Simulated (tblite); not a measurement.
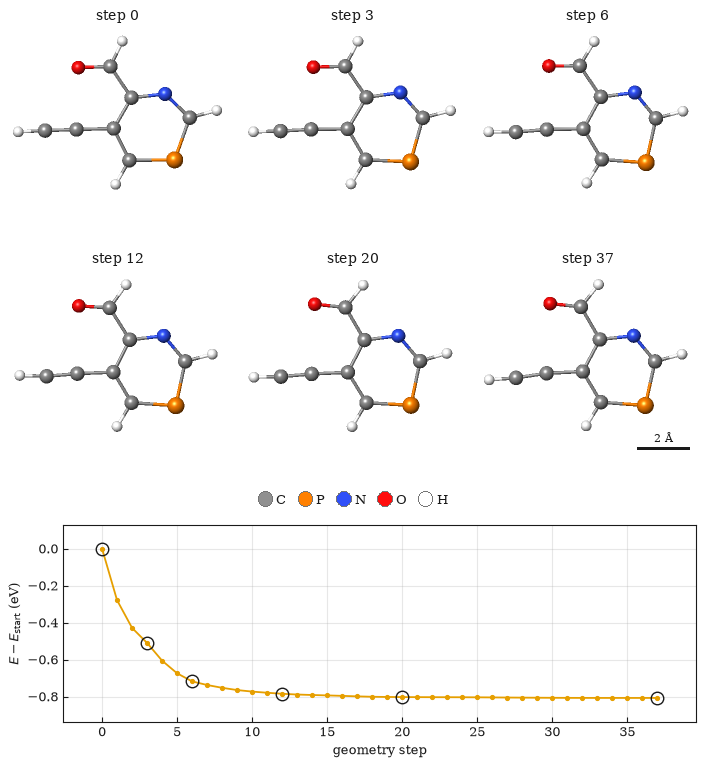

Frames of a relaxation of C₇H₄NOP, marked on the history of the run. The picture is a ball-and-stick view, seen face on.

Computed with GFN2-xTB geometry optimisation, gas phase (tblite 0.8.0). 

> What happens along the run?

The largest move after the best rigid fit is that of the O atom, 0.28 Å. By element the largest moves are O 0.28 Å, H 0.24 Å, C 0.19 Å, P 0.11 Å, N 0.07 Å. Among the contacts that change: C–O 1.249 → 1.204 Å, C–C 1.452 → 1.412 Å, C–N 1.335 → 1.301 Å, C–P 1.763 → 1.732 Å. Bond angles that change, for instance: P–C–N 114.4° → 128.1°, C–P–C 109.9° → 98.0°, C–C–H 120.9° → 111.6°. Over 37 geometry steps the energy falls by 0.808 eV. From step 0 to 3: the P atom moves most (0.09 Å), energy −0.510 eV. From step 3 to 6: an H atom moves most (0.11 Å), energy −0.208 eV. From step 6 to 12: the O atom moves most (0.12 Å), energy −0.067 eV. From step 12 to 20: an H atom moves most (0.08 Å), energy −0.018 eV. From step 20 to 37: an H atom moves most (0.10 Å), energy −0.005 eV.

```
step  E − E(0), eV
   0        0.0000
   1       -0.2788
   2       -0.4287
   3       -0.5100
   4       -0.6059
   5       -0.6742
   6       -0.7181
   7       -0.7376
   8       -0.7527
   9       -0.7649
  10       -0.7732
  11       -0.7795
  13       -0.7890
  14       -0.7917
  16       -0.7963
  17       -0.7990
  19       -0.8023
  20       -0.8029
  21       -0.8032
  23       -0.8036
  24       -0.8038
  26       -0.8047
  27       -0.8054
  28       -0.8059
  30       -0.8068
  31       -0.8072
  33       -0.8075
  34       -0.8075
  36       -0.8075
  37       -0.8076
```

The GFN2-xTB geometry optimisation behind this (14 atoms in its input) needed 0.21 s on one thread of Arm Neoverse V2, with a peak memory of 0.18 GiB. The host was shared with other jobs, which can slow a run.
